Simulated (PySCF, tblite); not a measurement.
**C4H4F2: geometry, infrared bands, NMR shifts and spin-spin couplings**

Aim: predict the infrared bands, NMR shifts and spin-spin couplings of C4H4F2 (`C#C[C@@H](F)CF`).

Programs: tblite 0.8.0 and PySCF 2.14.0, with density-fitted response routines of our own. Each step states its level of theory. These are calculated values for one molecule in the gas phase, unless marked as measured. Atoms are numbered from 0 throughout.

### 1 Starting geometry

10 atoms, charge 0, multiplicity 1; geometry from: force field or distance geometry start.

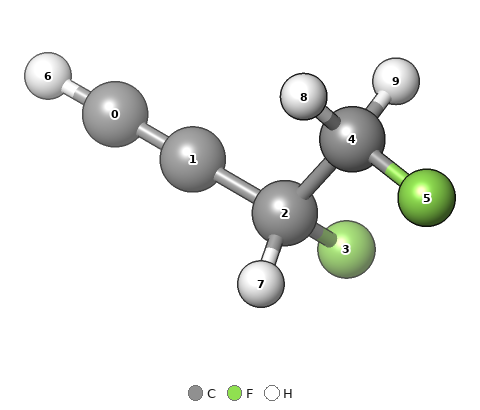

The starting geometry (carbon grey, fluorine green, hydrogen white), atoms numbered.

### 2 Geometry optimisation with GFN2-xTB

The job: settings as JSON, then the geometry in Å.

```
{"job": {"kind": "relax", "xc": "GFN2-xTB", "basis": "xTB"}, "charge": 0, "multiplicity": 1}
C      2.321000    -0.294600     0.043500
C      1.182300     0.108300    -0.109600
C     -0.177300     0.589100    -0.277500
F     -0.406500     0.728500    -1.629500
C     -1.212200    -0.372800     0.301200
F     -2.439800     0.229500     0.319100
H      3.314200    -0.635900     0.158800
H     -0.304400     1.590300     0.165900
H     -0.963000    -0.664400     1.321800
H     -1.305500    -1.273300    -0.316100
```

Command:

```sh
$ OMP_NUM_THREADS=1 python probes_run.py task.json out
```

This one command runs all jobs of the session in turn.

What it wrote:

```text
step      E/eV     max force
  0    -543.77363    2.370
  1    -543.67282    6.218
  2    -543.80369    0.333
  3    -543.80673    0.227
  4    -543.81106    0.200
  5    -543.81226    0.143
  6    -543.81325    0.074
  7    -543.81363    0.069
  8    -543.81427    0.079
  9    -543.81488    0.098
 10    -543.81538    0.067
 11    -543.81564    0.036
 12    -543.81585    0.050
 13    -543.81611    0.061
 14    -543.81642    0.061
 15    -543.81672    0.058
 16    -543.81702    0.059
 17    -543.81738    0.054
 18    -543.81782    0.072
 19    -543.81825    0.058
 20    -543.81865    0.056
 21    -543.81904    0.074
 22    -543.81949    0.073
 23    -543.81993    0.073
 24    -543.82021    0.040
 25    -543.82034    0.028
 26    -543.82044    0.033
 27    -543.82058    0.044
 28    -543.82079    0.050
 29    -543.82105    0.050
 30    -543.82132    0.057
 31    -543.82156    0.046
 32    -543.82177    0.037
 33    -543.82195    0.030
 34    -543.82209    0.032
 35    -543.82219    0.033
 36    -543.82229    0.031
 37    -543.82239    0.026
 38    -543.82247    0.024
 39    -543.82251    0.018
 40    -543.82255    0.018
 41    -543.82262    0.021
 42    -543.82271    0.027
 43    -543.82281    0.028
 44    -543.82290    0.023
 45    -543.82299    0.026
 46    -543.82307    0.024
 47    -543.82317    0.034
 48    -543.82327    0.036
 49    -543.82336    0.027
 50    -543.82341    0.021
 51    -543.82346    0.017
 52    -543.82350    0.013
 53    -543.82352    0.009
```

The steps of the relaxation: (not every step is listed) (the energy doesn't fall at every step)

| step | energy from step 0 (eV) | largest force (eV/Å) |
| --- | --- | --- |
| 0 | 0.0000 | 2.3703 |
| 1 | 0.1008 | 6.2182 |
| 2 | -0.0301 | 0.3334 |
| 3 | -0.0331 | 0.2268 |
| 4 | -0.0374 | 0.1998 |
| 5 | -0.0386 | 0.1426 |
| 6 | -0.0396 | 0.0743 |
| 7 | -0.0400 | 0.0689 |
| 8 | -0.0406 | 0.0786 |
| 12 | -0.0422 | 0.0500 |
| 16 | -0.0434 | 0.0592 |
| 20 | -0.0450 | 0.0557 |
| 24 | -0.0466 | 0.0401 |
| 28 | -0.0472 | 0.0501 |
| 32 | -0.0481 | 0.0373 |
| 36 | -0.0487 | 0.0306 |
| 40 | -0.0489 | 0.0176 |
| 44 | -0.0493 | 0.0233 |
| 48 | -0.0496 | 0.0356 |
| 49 | -0.0497 | 0.0266 |
| 50 | -0.0498 | 0.0206 |
| 51 | -0.0498 | 0.0169 |
| 52 | -0.0499 | 0.0130 |
| 53 | -0.0499 | 0.0094 |

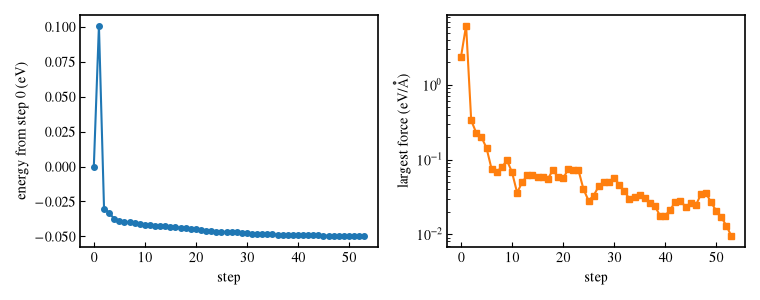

Energy and largest force along the relaxation.

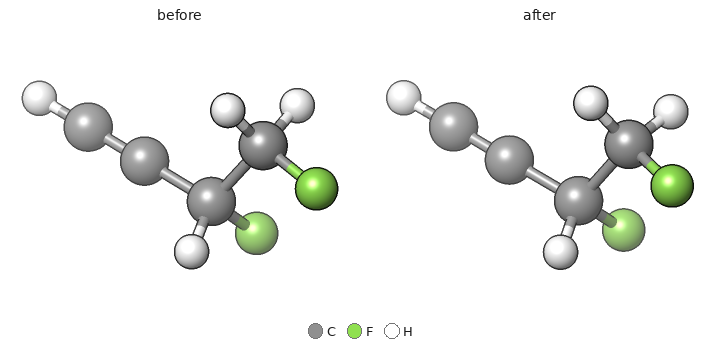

The geometry before (left) and after (right).

Close pairs (by a distance rule), those that changed most:

| bond | before (Å) | after (Å) | change (Å) |
| --- | --- | --- | --- |
| C0–C1 | 1.218 | 1.196 | -0.021 |
| C0–H6 | 1.057 | 1.049 | -0.007 |
| C2–C4 | 1.527 | 1.532 | +0.005 |
| C2–F3 | 1.378 | 1.383 | +0.004 |
| C4–H8 | 1.090 | 1.095 | +0.004 |
| C2–H7 | 1.102 | 1.100 | -0.003 |
| C4–H9 | 1.096 | 1.094 | -0.001 |
| C1–C2 | 1.452 | 1.453 | +0.001 |

The final coordinates are the input of the step that follows.

### 3 Vibrational analysis with GFN2-xTB

The job: settings as JSON, then the geometry in Å.

```
{"job": {"kind": "ir", "xc": "GFN2-xTB", "basis": "xTB"}, "charge": 0, "multiplicity": 1}
C      2.295547    -0.270996     0.089891
C      1.175903     0.117269    -0.073574
C     -0.178618     0.577580    -0.329016
F     -0.387656     0.672920    -1.692565
C     -1.205228    -0.380710     0.282650
F     -2.376927     0.273890     0.551028
H      3.276917    -0.602209     0.258037
H     -0.324097     1.589569     0.075667
H     -0.833757    -0.781015     1.231202
H     -1.433201    -1.191644    -0.415849
```

What it wrote:

```text
mode    cm-1     km/mol
  1      63.1      8.19
  2     145.1      1.95
  3     194.2      3.58
  4     306.8      1.18
  5     414.2     18.85
  6     461.4      3.17
  7     530.9      8.29
  8     663.7     30.43
  9     686.0     15.03
 10     873.7     37.54
 11     967.9      4.09
 12    1034.9     62.55
 13    1057.1     83.24
 14    1079.1     12.41
 15    1197.3     13.43
 16    1219.5      2.44
 17    1261.9     14.17
 18    1320.2      3.77
 19    1418.6      2.91
 20    2288.6      0.44
 21    2894.1     10.22
 22    2960.5     20.69
 23    2969.1     14.70
 24    3395.4     14.06
```

The strongest bands and the atoms that carry them (share of the mass-weighted mode):

| cm⁻¹ | km/mol | atoms |
| --- | --- | --- |
| 414 | 18.9 | F5 22 %, C4 15 %, C1 14 %, C2 11 % |
| 664 | 30.4 | H6 80 %, C0 12 % |
| 686 | 15.0 | H6 80 %, C0 12 % |
| 874 | 37.5 | C4 26 %, F3 24 %, H8 23 %, C2 14 % |
| 1035 | 62.5 | C2 37 %, C4 32 %, F5 16 % |
| 1057 | 83.2 | C4 38 %, F5 22 %, C2 15 %, H7 11 % |
| 2960 | 20.7 | H8 93 % |
| 2969 | 14.7 | H9 93 % |

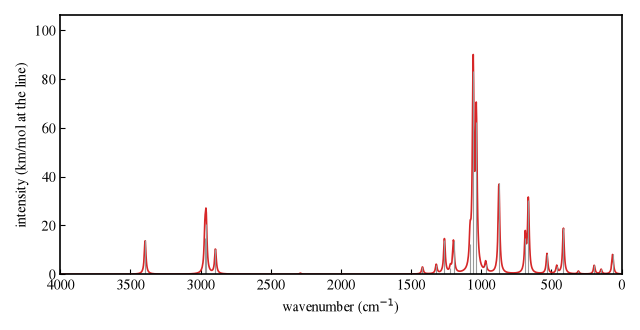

The infrared spectrum from these modes, unscaled. Lines are broadened to a width of 14 cm⁻¹ (Lorentzian).

### 4 Nuclear shieldings: PBE0/pcSseg-1

The job, as its differences from that of step 3:

```diff
@@ -1,2 +1,2 @@
-{"job": {"kind": "ir", "xc": "GFN2-xTB", "basis": "xTB"}, "charge": 0, "multiplicity": 1}
+{"job": {"kind": "nmr", "xc": "PBE0", "basis": "pcSseg-1"}, "charge": 0, "multiplicity": 1}
 C      2.295547    -0.270996     0.089891
```

Level: GIAO PBE0/pcSseg-1 NMR shielding, non-relativistic, gas phase.

What it wrote:

```text
coarse grid: 9000 points
cycle   1  E = -353.8830484118  dE =  7.568e-01  |g| = 6.785e-01  |ddm| = 2.896e+00
cycle   2  E = -353.8085911261  dE =  7.446e-02  |g| = 9.855e-01  |ddm| = 1.759e+00
cycle   3  E = -353.9595768711  dE = -1.510e-01  |g| = 1.195e-01  |ddm| = 1.129e+00
cycle   4  E = -353.9616169150  dE = -2.040e-03  |g| = 7.661e-02  |ddm| = 1.355e-01
cycle   5  E = -353.9629712848  dE = -1.354e-03  |g| = 1.744e-02  |ddm| = 5.455e-02
cycle   6  E = -353.9630401189  dE = -6.883e-05  |g| = 3.281e-03  |ddm| = 1.757e-02
cycle   7  E = -353.9630425478  dE = -2.429e-06  |g| = 8.246e-04  |ddm| = 3.443e-03
final grid: 89528 points
cycle   8  E = -354.0140366609  dE = -3.560e-05  |g| = 6.518e-03  |ddm| = 3.614e-02
cycle   9  E = -354.0140307397  dE =  5.921e-06  |g| = 9.202e-03  |ddm| = 1.436e-02
cycle  10  E = -354.0140453016  dE = -1.456e-05  |g| = 1.080e-03  |ddm| = 8.360e-03
cycle  11  E = -354.0140454852  dE = -1.836e-07  |g| = 4.965e-04  |ddm| = 1.213e-03
cycle  12  E = -354.0140455383  dE = -5.313e-08  |g| = 1.829e-04  |ddm| = 4.182e-04
cycle  13  E = -354.0140455460  dE = -7.721e-09  |g| = 1.533e-05  |ddm| = 1.342e-04
cycle  14  E = -354.0140455461  dE = -3.843e-11  |g| = 5.971e-06  |ddm| = 1.850e-05
converged SCF energy = -354.0140455461

GIAO shielding tensors (ppm)
atom      isotropic    diamagn.    paramagn.     s11        s22        s33       span
  0 C       99.626     255.600    -155.974     32.650     36.171    230.056    197.406
  1 C      105.388     266.881    -161.493      3.584     11.383    301.198    297.614
  2 C       99.764     236.148    -136.384     74.135     87.841    137.317     63.182
  3 F      378.393     471.325     -92.933    346.668    387.464    401.046     54.378
  4 C       94.303     243.859    -149.556     68.029     80.082    134.797     66.767
  5 F      410.379     469.227     -58.848    369.328    391.760    470.048    100.721
  6 H       29.469      33.142      -3.672     24.933     25.083     38.391     13.457
  7 H       26.032      26.465      -0.433     23.615     25.600     28.882      5.267
  8 H       26.831      28.070      -1.239     22.334     28.063     30.097      7.764
  9 H       26.565      28.016      -1.451     23.051     27.196     29.446      6.395
```

Run time: 22 s. Hardware: 1 thread of Arm Neoverse N1, shared host; peak memory 0.53 GiB.

The references, computed at this level on geometries of the same kind, shield at (ppm): 1H TMS 31.72, 13C TMS 186.9, 19F CFCl3 170.9. Their shielding less the atom's gives the shift. The references are single molecules in the gas phase, so shifts against H2O, NH3, PH3, H3PO4 or CFCl3 are not on the usual liquid scales and can be off by tens of ppm.

| atoms | environment | σ (ppm) | δ (ppm) | δ scaled to CDCl3 |
| --- | --- | --- | --- | --- |
| C4 | sp3 CH2 bonded to F | 94.3 | 92.6 | 88.5 |
| C0 | terminal alkyne carbon | 99.6 | 87.3 | 83.3 |
| C2 | propargylic sp3 CH bonded to F | 99.8 | 87.2 | 83.2 |
| C1 | alkyne carbon | 105.4 | 81.5 | 77.7 |
| H7 | hydrogen on a propargylic sp3 CH bonded to F | 26.03 | 5.68 | 5.46 |
| H9 | hydrogen on an sp3 CH2 bonded to F | 26.56 | 5.15 | 4.96 |
| H8 | hydrogen on an sp3 CH2 bonded to F | 26.83 | 4.89 | 4.71 |
| H6 | hydrogen on a terminal alkyne carbon | 29.47 | 2.25 | 2.22 |
| F3 | fluorine on an sp3 carbon | 378.4 | -207.4 | – |
| F5 | fluorine on an sp3 carbon | 410.4 | -239.4 | – |

The scaled column applies a straight-line fit of computed shieldings to shifts measured in CDCl3, and one for carbons that bear F (root-mean-square error 0.16 ppm for H, 1.9 ppm for C).

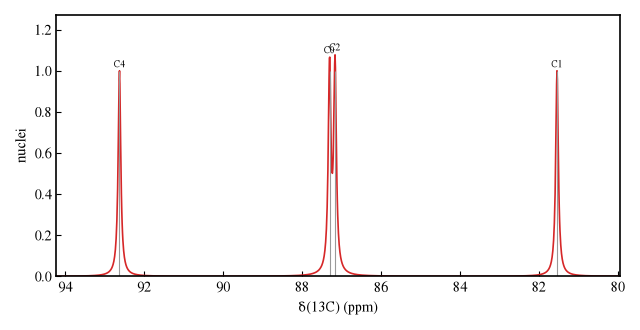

13C lines at the computed shifts, without couplings. Lines are broadened to a width of 0.08 ppm (Lorentzian).

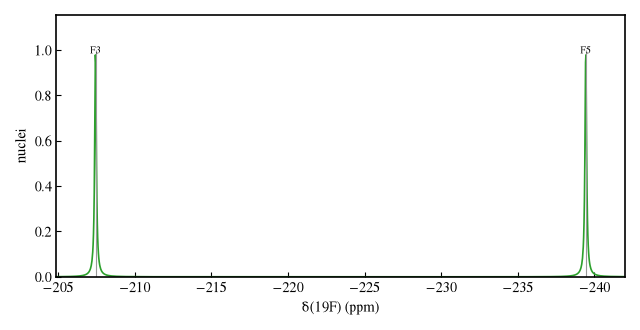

19F lines at the computed shifts, without couplings. Lines are broadened to a width of 0.13 ppm (Lorentzian).

Charges from the same density, by scheme (e):

| atoms | Mulliken | IAO | Hirshfeld | ESP fit |
| --- | --- | --- | --- | --- |
| C0 | -0.29 | -0.20 | -0.09 | -0.37 |
| C1 | 0.14 | -0.05 | -0.05 | -0.11 |
| C2 | 0.16 | 0.15 | 0.07 | 0.34 |
| F3 | -0.32 | -0.31 | -0.11 | -0.25 |
| C4 | 0.18 | 0.04 | 0.02 | -0.03 |
| F5 | -0.33 | -0.32 | -0.12 | -0.22 |

IAO charges:

| atom | value (e) |
| --- | --- |
| C0 | -0.20 |
| C1 | -0.05 |
| C2 | 0.15 |
| F3 | -0.31 |
| C4 | 0.04 |
| F5 | -0.32 |
| H6 | 0.21 |
| H7 | 0.18 |
| H8 | 0.15 |
| H9 | 0.16 |

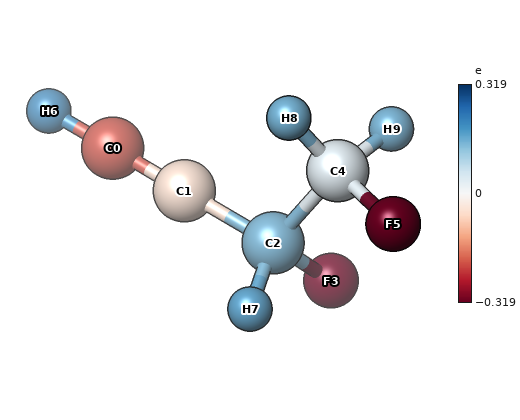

IAO charges, as colours on the atoms.

Mayer bond orders: C0–C1 2.57, C1–C2 0.94, C2–F3 0.90, C2–C4 1.01, C4–F5 0.89.

The fields below are evaluated on a grid from the run's orbitals.

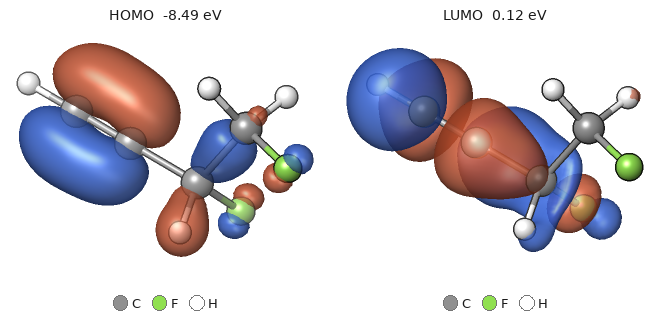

PBE0/pcSseg-1 orbitals near the gap, drawn at the value that encloses 70 % of each; the two colours are the two signs.

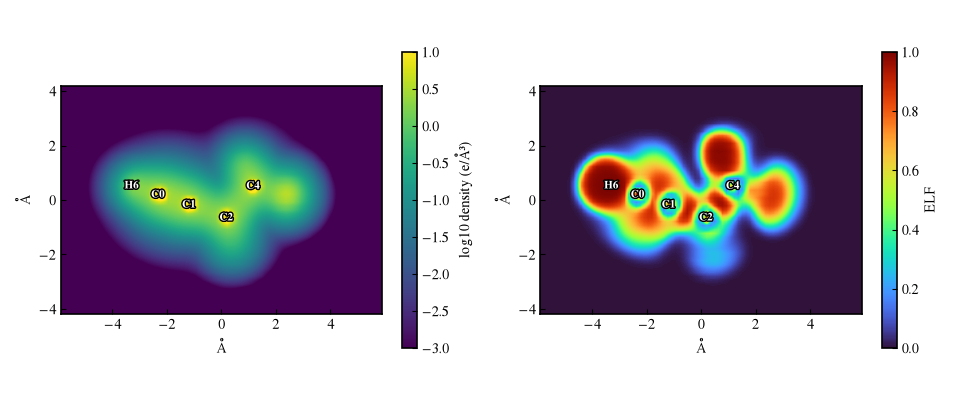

Density (left) and ELF (right) in a plane through or near 5 of the atoms.

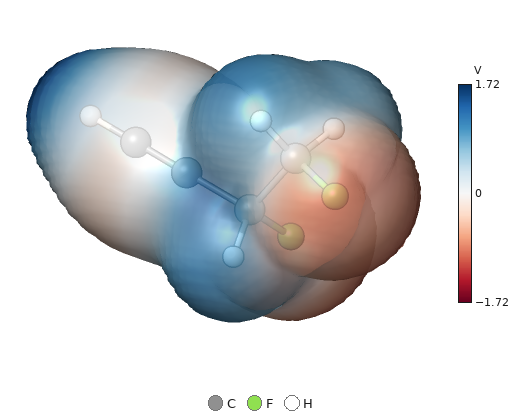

Electrostatic potential on the surface of density 0.002 e/bohr³; red is low, blue high. It runs from -0.94 V near F3 to 1.72 V near H6.

[end of part 1 of 2]
